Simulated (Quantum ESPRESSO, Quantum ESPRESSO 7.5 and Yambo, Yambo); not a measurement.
**Quasiparticle gap of WO2 (2H monolayer) in Yambo**

Aim: the G0W0 gap of WO2 (2H monolayer) on PBE, step by step.

Calculated with Quantum ESPRESSO 7.5 and Yambo 5.3.0; PBE and many-body steps on it, plane waves.

## (1) Set-up

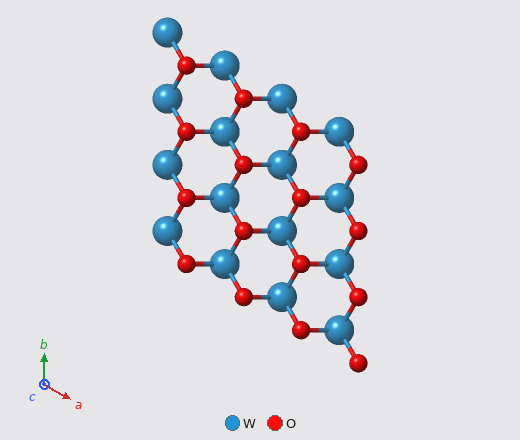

Start, viewed from above; tungsten blue, oxygen red. 4×4×1 cells are drawn.

The cell holds 3 atoms: 1 W and 2 O. Cell: a = 2.834 Å, b = 2.834 Å, c = 15.000 Å, α = 90.0°, β = 90.0°, γ = 120.0°. Vacuum lies along c.

The structure was relaxed with PBE. The runs that relaxed it are not among those shown. Spin-orbit coupling is left out unless a step names it.

## (2) Ground state

This step: Quantum ESPRESSO 7.5; DFT, PBE, plane waves, norm-conserving pseudopotentials.

The ground-state density comes first.

pw.in reads:

```
&control
  calculation = 'scf'
  prefix = 'x'
  outdir = 'o'
  pseudo_dir = 'pseudo'
/
&system
  ibrav = 0
  nat = 3
  ntyp = 2
  ecutwfc = 72.0
  nbnd = 18
  force_symmorphic = .true.
/
&electrons
  conv_thr = 1e-10
  electron_maxstep = 80
  mixing_beta = 0.5
/
ATOMIC_SPECIES
  W 183.84 W.upf
  O 15.999 O.upf
CELL_PARAMETERS angstrom
  2.8338683982 -0.0000000000 0.0000000000
  -1.4169341991 2.4542020238 0.0000000000
  0.0000000000 0.0000000000 15.0000000000
ATOMIC_POSITIONS crystal
  W 0.3333333333 0.6666666667 0.5000000000
  O 0.6666666667 0.3333333333 0.5822991470
  O 0.6666666667 0.3333333333 0.4177008530
K_POINTS automatic
  12 12 1 0 0 0
```

Launch:

```console
$ OMP_NUM_THREADS=1 mpirun -n 4 pw.x -nk 4 -in pw.in > pw.out
```

The log of the run:

```text
Program PWSCF v.7.5 starts

     This program is part of the open-source Quantum ESPRESSO suite
     for quantum simulation of materials; please cite
         "P. Giannozzi et al., J. Phys.:Condens. Matter 21 395502 (2009);
         "P. Giannozzi et al., J. Phys.:Condens. Matter 29 465901 (2017);
         "P. Giannozzi et al., J. Chem. Phys. 152 154105 (2020);
     in publications or presentations arising from this work. More details at
     Message from routine setup:
     using ibrav=0 with symmetry is DISCOURAGED, use correct ibrav instead

     G-vector sticks info

     bravais-lattice index     =            0
     lattice parameter (alat)  =       5.3552  a.u.
     unit-cell volume          =     704.0084 (a.u.)^3
     number of atoms/cell      =            3
     number of atomic types    =            2
     number of electrons       =        26.00
     number of Kohn-Sham states=           18
     kinetic-energy cutoff     =      72.0000  Ry
     charge density cutoff     =     288.0000  Ry
     scf convergence threshold =      1.0E-10
     mixing beta               =       0.5000
     number of iterations used =            8  plain     mixing
     Exchange-correlation= PBE
                           (   1   4   3   4   0   0   0)

     celldm(1)=   5.355235  celldm(2)=   0.000000  celldm(3)=   0.000000
     celldm(4)=   0.000000  celldm(5)=   0.000000  celldm(6)=   0.000000

     crystal axes: (cart. coord. in units of alat)
               a(1) = (   1.000000  -0.000000   0.000000 )
               a(2) = (  -0.500000   0.866025   0.000000 )
               a(3) = (   0.000000   0.000000   5.293118 )

     reciprocal axes: (cart. coord. in units 2 pi/alat)
               b(1) = (  1.000000  0.577350 -0.000000 )
               b(2) = (  0.000000  1.154701 -0.000000 )
               b(3) = ( -0.000000 -0.000000  0.188925 )
     Pseudo is Norm-conserving + core correction, Zval = 14.0
     Generated using ONCVPSP code by D. R. Hamann
     Using radial grid of 1396 points,  8 beta functions with:
     Pseudo is Norm-conserving + core correction, Zval =  6.0
     Generated using ONCVPSP code by D. R. Hamann
     Using radial grid of  936 points,  5 beta functions with:
     W                14.00   183.84000     W ( 1.00)
     O                 6.00    15.99900     O ( 1.00)

     12 Sym. Ops. (no inversion) found

   Cartesian axes

     site n.     atom                  positions (alat units)
         1        W      tau(   1) = (  -0.0000000   0.5773503   2.6465590  )
         2        O      tau(   2) = (   0.5000000   0.2886751   3.0821781  )
         3        O      tau(   3) = (   0.5000000   0.2886751   2.2109399  )

     number of k points=    19
                       cart. coord. in units 2pi/alat
        k(    1) = (   0.0000000   0.0000000   0.0000000), wk =   0.0138889
        k(    2) = (   0.0000000   0.0962250   0.0000000), wk =   0.0833333
        k(    3) = (   0.0000000   0.1924501   0.0000000), wk =   0.0833333
        k(    4) = (   0.0000000   0.2886751   0.0000000), wk =   0.0833333
        k(    5) = (   0.0000000   0.3849002   0.0000000), wk =   0.0833333
        k(    6) = (   0.0000000   0.4811252   0.0000000), wk =   0.0833333
        k(    7) = (   0.0000000  -0.5773503   0.0000000), wk =   0.0416667
        k(    8) = (   0.0833333   0.1443376   0.0000000), wk =   0.0833333
        k(    9) = (   0.0833333   0.2405626   0.0000000), wk =   0.1666667
        k(   10) = (   0.0833333   0.3367877   0.0000000), wk =   0.1666667
     [... 7 further rows ...]
        k(   18) = (   0.2500000   0.5292377   0.0000000), wk =   0.1666667
        k(   19) = (   0.3333333   0.5773503   0.0000000), wk =   0.0277778

     Dense  grid:    58047 G-vectors     FFT dimensions: (  30,  30, 160)

     Initial potential from superposition of free atoms

     starting charge      25.9995, renormalised to      26.0000
     Starting wfcs are   18 randomized atomic wfcs

     per-process dynamical memory:    50.2 Mb

     Self-consistent Calculation

     iteration #  1     ecut=    72.00 Ry     beta= 0.50

     total energy              =    -217.58354971 Ry
     estimated scf accuracy    <       0.85796588 Ry

     iteration #  2     ecut=    72.00 Ry     beta= 0.50

     total energy              =    -217.71526558 Ry
     estimated scf accuracy    <       1.33296698 Ry

     iteration #  3     ecut=    72.00 Ry     beta= 0.50

     total energy              =    -217.95422881 Ry
     estimated scf accuracy    <       0.01712511 Ry

     iteration #  4     ecut=    72.00 Ry     beta= 0.50

     total energy              =    -217.95770942 Ry
     estimated scf accuracy    <       0.00330943 Ry

     iteration #  5     ecut=    72.00 Ry     beta= 0.50

     total energy              =    -217.95829837 Ry
     estimated scf accuracy    <       0.00039655 Ry

     iteration #  6     ecut=    72.00 Ry     beta= 0.50

     total energy              =    -217.95839710 Ry
     estimated scf accuracy    <       0.00002497 Ry

     iteration #  7     ecut=    72.00 Ry     beta= 0.50

     total energy              =    -217.95840030 Ry
     estimated scf accuracy    <       0.00000254 Ry

     iteration #  8     ecut=    72.00 Ry     beta= 0.50

     total energy              =    -217.95840089 Ry
     estimated scf accuracy    <       0.00000008 Ry

     iteration #  9     ecut=    72.00 Ry     beta= 0.50

     total energy              =    -217.95840091 Ry
     estimated scf accuracy    <          3.2E-09 Ry

     iteration # 10     ecut=    72.00 Ry     beta= 0.50

     total energy              =    -217.95840091 Ry
     estimated scf accuracy    <          2.9E-09 Ry

     iteration # 11     ecut=    72.00 Ry     beta= 0.50

     End of self-consistent calculation

          k = 0.0000 0.0000 0.0000 (  7283 PWs)   bands (ev):

   -75.5264 -39.8501 -39.2894 -39.2894 -20.9683 -18.9764  -8.1584  -5.9023
    -5.9023  -4.4655  -4.4655  -3.4807   0.0511   1.9469   1.9469   2.9037
     2.9747   2.9747

          k = 0.0000 0.0962 0.0000 (  7265 PWs)   bands (ev):

   -75.5209 -39.8346 -39.3673 -39.3058 -20.8602 -19.0067  -7.9880  -6.1619
    -5.7631  -4.7286  -4.5998  -3.3216  -0.1857   1.9806   2.0768   2.8512
     3.1587   3.3447

          k = 0.0000 0.1925 0.0000 (  7273 PWs)   bands (ev):

   -75.5060 -39.7922 -39.5755 -39.3500 -20.5721 -19.0904  -7.6073  -6.6280
    -5.3858  -5.2096  -4.9376  -3.1753  -0.8299   2.1112   2.4189   2.7470
     3.6282   4.4891

          k = 0.0000 0.2887 0.0000 (  7239 PWs)   bands (ev):

     [... further k-points ...]

     highest occupied, lowest unoccupied level (ev):     0.0511    1.4167

!    total energy              =    -217.95840091 Ry
     estimated scf accuracy    <          7.1E-11 Ry

     The total energy is the sum of the following terms:
     one-electron contribution =   -1012.17951869 Ry
     hartree contribution      =     507.01120363 Ry
     xc contribution           =     -49.77855026 Ry
     ewald contribution        =     336.98846441 Ry

     convergence has been achieved in  11 iterations

     XML data file, charge density, pseudopotentials, collected wavefunctions

=------------------------------------------------------------------------------=
   JOB DONE.
=------------------------------------------------------------------------------=
```

It took 13 s on 4 MPI ranks of Arm Neoverse V1, shared host; peak memory 0.37 GiB.

Numbers from this step:

```
total energy               : -2965.4751 eV
gap                        : 1.366 eV
k of the valence top       : 0, 0, 0
k of the conduction bottom : 0.3333, 0.3333, 0
least direct gap           : 1.896 eV
```

The gap is indirect, with the least direct gap 0.53 eV higher.

## (3) Bands along the symmetry lines

The cheap functional maps the bands first; the places of the edges decide which points the dearer methods must see.

pw.in reads:

```
&control
  calculation = 'bands'
  prefix = 'x'
  outdir = 'o'
  pseudo_dir = 'pseudo'
/
&system
  ibrav = 0
  nat = 3
  ntyp = 2
  ecutwfc = 72.0
  nbnd = 19
  force_symmorphic = .true.
/
&electrons
  conv_thr = 1e-9
  electron_maxstep = 80
  diago_full_acc = .true.
  diago_thr_init = 5e-6
/
ATOMIC_SPECIES
  W 183.84 W.upf
  O 15.999 O.upf
CELL_PARAMETERS angstrom
  2.8338683982 -0.0000000000 0.0000000000
  -1.4169341991 2.4542020238 0.0000000000
  0.0000000000 0.0000000000 15.0000000000
ATOMIC_POSITIONS crystal
  W 0.3333333333 0.6666666667 0.5000000000
  O 0.6666666667 0.3333333333 0.5822991470
  O 0.6666666667 0.3333333333 0.4177008530
K_POINTS crystal
  25
  0.00000000 0.00000000 0.00000000 1
  0.06250000 0.00000000 0.00000000 1
  0.12500000 0.00000000 0.00000000 1
  0.18750000 0.00000000 0.00000000 1
  0.25000000 0.00000000 0.00000000 1
  0.31250000 0.00000000 0.00000000 1
  0.37500000 0.00000000 0.00000000 1
  0.43750000 0.00000000 0.00000000 1
  0.50000000 0.00000000 0.00000000 1
  0.47916667 0.04166667 0.00000000 1
  0.45833333 0.08333333 0.00000000 1
  0.43750000 0.12500000 0.00000000 1
  0.41666666 0.16666666 0.00000000 1
  0.39583333 0.20833333 0.00000000 1
  0.37500000 0.25000000 0.00000000 1
  0.35416666 0.29166666 0.00000000 1
  0.33333333 0.33333333 0.00000000 1
  0.29166666 0.29166666 0.00000000 1
  0.25000000 0.25000000 0.00000000 1
  0.20833333 0.20833333 0.00000000 1
  0.16666666 0.16666666 0.00000000 1
  0.12500000 0.12500000 0.00000000 1
  0.08333333 0.08333333 0.00000000 1
  0.04166667 0.04166667 0.00000000 1
  0.00000000 0.00000000 0.00000000 1
```

The log of the run:

```text
[banner, memory and clock lines left out]
Program PWSCF v.7.5 starts

     Atomic positions and unit cell read from directory:
     o/x.save/

     Message from routine setup:
     using ibrav=0 with symmetry is DISCOURAGED, use correct ibrav instead

     G-vector sticks info

     bravais-lattice index     =            0
     lattice parameter (alat)  =       5.3552  a.u.
     unit-cell volume          =     704.0084 (a.u.)^3
     number of atoms/cell      =            3
     number of atomic types    =            2
     number of electrons       =        26.00
     number of Kohn-Sham states=           19
     kinetic-energy cutoff     =      72.0000  Ry
     charge density cutoff     =     288.0000  Ry
     Exchange-correlation= PBE
                           (   1   4   3   4   0   0   0)

     celldm(1)=   5.355235  celldm(2)=   0.000000  celldm(3)=   0.000000
     celldm(4)=   0.000000  celldm(5)=   0.000000  celldm(6)=   0.000000

     crystal axes: (cart. coord. in units of alat)
               a(1) = (   1.000000  -0.000000   0.000000 )
               a(2) = (  -0.500000   0.866025   0.000000 )
               a(3) = (   0.000000   0.000000   5.293118 )

     reciprocal axes: (cart. coord. in units 2 pi/alat)
               b(1) = (  1.000000  0.577350 -0.000000 )
               b(2) = (  0.000000  1.154701 -0.000000 )
               b(3) = ( -0.000000 -0.000000  0.188925 )
     Pseudo is Norm-conserving + core correction, Zval = 14.0
     Generated using ONCVPSP code by D. R. Hamann
     Using radial grid of 1396 points,  8 beta functions with:
     Pseudo is Norm-conserving + core correction, Zval =  6.0
     Generated using ONCVPSP code by D. R. Hamann
     Using radial grid of  936 points,  5 beta functions with:
     W                14.00   183.84000     W ( 1.00)
     O                 6.00    15.99900     O ( 1.00)

     12 Sym. Ops. (no inversion) found

   Cartesian axes

     site n.     atom                  positions (alat units)
         1        W      tau(   1) = (  -0.0000000   0.5773503   2.6465590  )
         2        O      tau(   2) = (   0.5000000   0.2886751   3.0821781  )
         3        O      tau(   3) = (   0.5000000   0.2886751   2.2109399  )

     number of k points=    25
                       cart. coord. in units 2pi/alat
        k(    1) = (   0.0000000   0.0000000   0.0000000), wk =   0.0800000
        k(    2) = (   0.0625000   0.0360844   0.0000000), wk =   0.0800000
        k(    3) = (   0.1250000   0.0721688   0.0000000), wk =   0.0800000
[...]
[... 13 further rows ...]
        k(   24) = (   0.0416667   0.0721688   0.0000000), wk =   0.0800000
        k(   25) = (   0.0000000   0.0000000   0.0000000), wk =   0.0800000

     Dense  grid:    58047 G-vectors     FFT dimensions: (  30,  30, 160)

     The potential is recalculated from file :
     o/x.save/charge-density

     Starting wfcs are   18 randomized atomic wfcs +    1 random wfcs

     Band Structure Calculation

     End of band structure calculation

          k = 0.0000 0.0000 0.0000 (  7283 PWs)   bands (ev):

   -75.5266 -39.8502 -39.2896 -39.2896 -20.9683 -18.9764  -8.1585  -5.9024
    -5.9024  -4.4655  -4.4655  -3.4807   0.0510   1.9469   1.9469   2.9036
     2.9746   2.9746   6.0723

          k = 0.0625 0.0361 0.0000 (  7267 PWs)   bands (ev):

   -75.5235 -39.8414 -39.3339 -39.2989 -20.9067 -18.9936  -8.0608  -6.0555
[...]
3.0801   3.1574   5.9319

          k = 0.1250 0.0722 0.0000 (  7267 PWs)   bands (ev):

[...]
3.3680   3.8481   6.2442

[...]
k = 0.0417 0.0722 0.0000 (  7275 PWs)   bands (ev):

[...]
3.1147   3.2386   6.2238

          k = 0.0000 0.0000 0.0000 (  7283 PWs)   bands (ev):

   -75.5266 -39.8502 -39.2896 -39.2896 -20.9683 -18.9764  -8.1585  -5.9024
    -5.9024  -4.4655  -4.4655  -3.4807   0.0510   1.9468   1.9469   2.9036
     2.9746   2.9746   5.8267

     XML data file, pseudopotentials, collected wavefunctions
```

It took 5.8 s on 4 MPI ranks; peak memory 0.29 GiB.

Numbers from this step:

```
gap                        : 1.366 eV
k of the valence top       : 0, 0, 0
k of the conduction bottom : 0.3333, 0.3333, 0
least direct gap           : 1.896 eV
```

The gap is 1.366 eV, as in the run before at this level.

Electronic bands along the path, in eV, zero at the top of the highest filled band:

```tsv
point	band 10	band 11	band 12	band 13	band 14	band 15	band 16	band 17
Γ	-4.52	-4.52	-3.53	0.00	1.90	1.90	2.85	2.92
M	-6.09	-4.04	-3.53	-1.45	3.18	3.64	3.65	5.14
K	-5.73	-4.45	-3.89	-1.60	1.37	4.38	4.52	5.04
Γ	-4.52	-4.52	-3.53	0.00	1.90	1.90	2.85	2.92
```

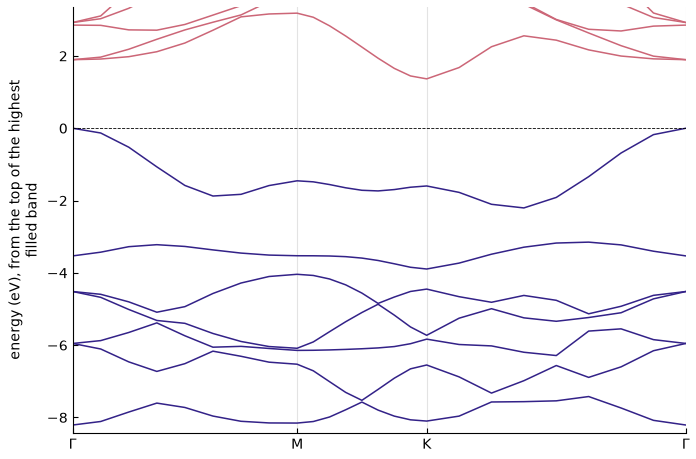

Electronic bands along the path; lines of filled and empty bands in two colours.

## (4) Empty states on the mesh, 9×9×1 mesh, 95 bands

The sums over transitions need many empty states on a uniform mesh; this step solves for them.

pw.in reads:

```
&control
  calculation = 'nscf'
  prefix = 'x'
  outdir = 'o'
  pseudo_dir = 'pseudo'
/
&system
  ibrav = 0
  nat = 3
  ntyp = 2
  ecutwfc = 72.0
  nbnd = 95
  force_symmorphic = .true.
/
&electrons
  conv_thr = 1e-9
  electron_maxstep = 80
  diago_full_acc = .true.
  diago_thr_init = 5e-6
/
ATOMIC_SPECIES
  W 183.84 W.upf
  O 15.999 O.upf
CELL_PARAMETERS angstrom
  2.8338683982 -0.0000000000 0.0000000000
  -1.4169341991 2.4542020238 0.0000000000
  0.0000000000 0.0000000000 15.0000000000
ATOMIC_POSITIONS crystal
  W 0.3333333333 0.6666666667 0.5000000000
  O 0.6666666667 0.3333333333 0.5822991470
  O 0.6666666667 0.3333333333 0.4177008530
K_POINTS automatic
  9 9 1 0 0 0
```

The log of the run:

```text
[banner, memory and clock lines left out]
Program PWSCF v.7.5 starts

     Atomic positions and unit cell read from directory:
     o/x.save/

     Message from routine setup:
     using ibrav=0 with symmetry is DISCOURAGED, use correct ibrav instead

     G-vector sticks info

     bravais-lattice index     =            0
     lattice parameter (alat)  =       5.3552  a.u.
     unit-cell volume          =     704.0084 (a.u.)^3
     number of atoms/cell      =            3
     number of atomic types    =            2
     number of electrons       =        26.00
     number of Kohn-Sham states=           95
     kinetic-energy cutoff     =      72.0000  Ry
     charge density cutoff     =     288.0000  Ry
     Exchange-correlation= PBE
                           (   1   4   3   4   0   0   0)

     celldm(1)=   5.355235  celldm(2)=   0.000000  celldm(3)=   0.000000
     celldm(4)=   0.000000  celldm(5)=   0.000000  celldm(6)=   0.000000

     crystal axes: (cart. coord. in units of alat)
               a(1) = (   1.000000  -0.000000   0.000000 )
               a(2) = (  -0.500000   0.866025   0.000000 )
               a(3) = (   0.000000   0.000000   5.293118 )

     reciprocal axes: (cart. coord. in units 2 pi/alat)
               b(1) = (  1.000000  0.577350 -0.000000 )
               b(2) = (  0.000000  1.154701 -0.000000 )
               b(3) = ( -0.000000 -0.000000  0.188925 )
     Pseudo is Norm-conserving + core correction, Zval = 14.0
     Generated using ONCVPSP code by D. R. Hamann
     Using radial grid of 1396 points,  8 beta functions with:
     Pseudo is Norm-conserving + core correction, Zval =  6.0
     Generated using ONCVPSP code by D. R. Hamann
     Using radial grid of  936 points,  5 beta functions with:
     W                14.00   183.84000     W ( 1.00)
     O                 6.00    15.99900     O ( 1.00)

     12 Sym. Ops. (no inversion) found

   Cartesian axes

     site n.     atom                  positions (alat units)
         1        W      tau(   1) = (  -0.0000000   0.5773503   2.6465590  )
         2        O      tau(   2) = (   0.5000000   0.2886751   3.0821781  )
         3        O      tau(   3) = (   0.5000000   0.2886751   2.2109399  )

     number of k points=    12
                       cart. coord. in units 2pi/alat
        k(    1) = (   0.0000000   0.0000000   0.0000000), wk =   0.0246914
        k(    2) = (   0.0000000   0.1283001   0.0000000), wk =   0.1481481
        k(    3) = (   0.0000000   0.2566001   0.0000000), wk =   0.1481481
[...]
k(   11) = (   0.2222222   0.5132002   0.0000000), wk =   0.2962963
        k(   12) = (   0.3333333   0.5773503   0.0000000), wk =   0.0493827

     Dense  grid:    58047 G-vectors     FFT dimensions: (  30,  30, 160)

     The potential is recalculated from file :
     o/x.save/charge-density

     Starting wfcs are   18 randomized atomic wfcs +   77 random wfcs

     Band Structure Calculation

     End of band structure calculation

          k = 0.0000 0.0000 0.0000 (  7283 PWs)   bands (ev):

   -75.5266 -39.8502 -39.2896 -39.2896 -20.9683 -18.9764  -8.1585  -5.9024
    -5.9024  -4.4655  -4.4655  -3.4807   0.0510   1.9468   1.9468   2.9036
     2.9746   2.9746   5.8265   6.0727   7.3455   8.4380  10.6000  11.2128
[...]
42.9416  42.9416  44.6113  45.3618  45.4029  45.4029  46.3794

          k = 0.0000 0.1283 0.0000 (  7269 PWs)   bands (ev):

[...]
43.6693  44.5411  44.6388  45.0161  45.2660  46.3514  46.6254

          k = 0.0000 0.2566 0.0000 (  7249 PWs)   bands (ev):

[...]
39.3794  39.5236  40.5176  41.0095  41.0854  41.5956  41.5986  41.6875
    42.0588  42.6283  43.0218  43.3872  43.8456  44.0189  44.7172  44.7270
    44.8356  45.1365  46.0277  46.5509  46.8813  46.9994  47.2609

          k = 0.0000 0.3849 0.0000 (  7248 PWs)   bands (ev):

     [... further k-points ...]

     highest occupied, lowest unoccupied level (ev):     0.0510    1.4166

     XML data file, pseudopotentials, collected wavefunctions
```

Elapsed: 19 s, on 4 MPI ranks; peak memory 0.48 GiB.

This step gave:

```yaml
gap: 1.366 eV
k_of_the_valence_top: 0, 0, 0
k_of_the_conduction_bottom: 0.3333, 0.3333, 0
least_direct_gap: 1.896 eV
k_points_computed: 12
lowest_point_of_the_top_converged_band_above_the_valence_top: 46.33 eV
```

On this mesh the gap is 1.366 eV.

(Part 1 of 2 ends here.)

[Paths, hosts, dates, memory and timing lines, banners, echoed tables and standing remarks are left out of the program output.]

[Logs are printed without paths, hosts, clocks, repeated set-up lines and the standing remarks that a program may print on its own settings, such as how far it seeks lower states.]

[Runs of the session that timed out or met a known fault of the program may be left out.]

[Hosts, paths, dates, database ids (printed as entryN), source tags and the programs' standing remarks are cut or masked in the printed files.]
